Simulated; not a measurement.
# 2H-WS2 bilayer, 2H (AA'): gap against applied field, fitted and tested on a withheld row

System: 2H-WS2 bilayer, 2H (AA'), 4 S and 2 W in the cell. Cell as run: a = 3.157, b = 3.157, c = 27.234 Å, angles 90.0, 90.0, 120.0°, 6 atoms. From the study “2H-WS2 bilayer (2H stacking) in a perpendicular field”.

Method: plane-wave DFT, PBE-D3(BJ), built-in PAW; response to a field along the normal, atoms held. The program's warnings: xc potential rough in thin density. Semilocal functionals give gaps that are too small, and excitons are not included. Spin-orbit coupling is left out, which matters for the bands of elements this heavy.

The smaller of the gaps on the path and on the k-mesh, counted as 0 under 0.03 eV.

Computed values, one withheld:

| applied field (V/Å) | gap (eV) |
| --- | --- |
| -0.1 | 1.3453 |
| 0 | ? |
| 0.1 | 1.3453 |
| 0.2 | 1.3250 |
| 0.3 | 1.2928 |

Choose a law, fit it, and give the withheld gap (applied field = 0 V/Å).

**Law.** A field shifts band edges to first order where they sit on different layers and to second order through mixing, so the gap is fitted as a parabola in the field. In symbols, E_g = c0 + c1 F + c2 F², with gap in eV.

**Fit.** Least squares on 4 rows gives c0 = 1.3517, c1 = -0.0015591 and c2 = -0.650682.

| applied field (V/Å) | computed | fit | computed − fit |
| --- | --- | --- | --- |
| -0.1 | 1.3453 | 1.34535 | -0.00005 |
| 0.1 | 1.3453 | 1.34504 | 0.00026 |
| 0.2 | 1.3250 | 1.32536 | -0.00036 |
| 0.3 | 1.2928 | 1.29267 | 0.00013 |

The linear term is -0.00156 eV per V/Å and the quadratic one -0.651 eV per (V/Å)².

**Prediction.** At applied field = 0 V/Å the law predicts 1.35170 eV. The computed value is 1.3522 eV, 0.00050 above the prediction (under 0.1 % of it). The row lies between fitted rows, so this is an interpolation.

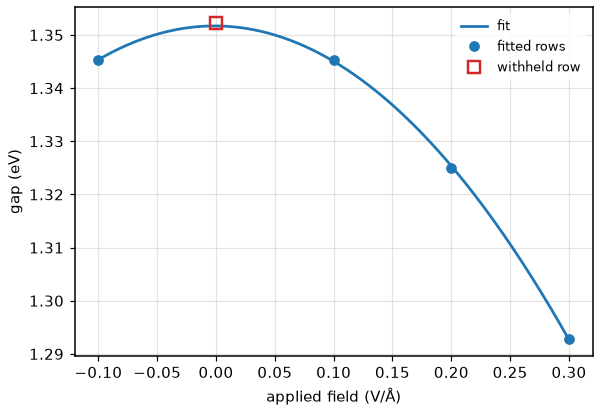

The rows, the fitted law and the withheld row.

Wall times in the study that this comes from, which may hold more runs than are used here (PBE-D3(BJ), WS2, 6 atoms, k-mesh 18×18×1, cutoff 420 eV), all on 2 threads of Arm Neoverse N1, shared host:

| run | runs | wall time |
| --- | --- | --- |
| SCF, bands and DOS | 1 | 52 s |
| SCF and bands | 4 | 54 to 56 s each |

[Hosts, paths, dates, database ids (printed as entryN), source tags and the programs' standing remarks are cut or masked in the printed files.]

[Maps of the electrostatic potential energy from the program leave out the sawtooth potential of an applied field or a dipole correction, so their vacuum need not be flat; planar profiles and work functions include it.]
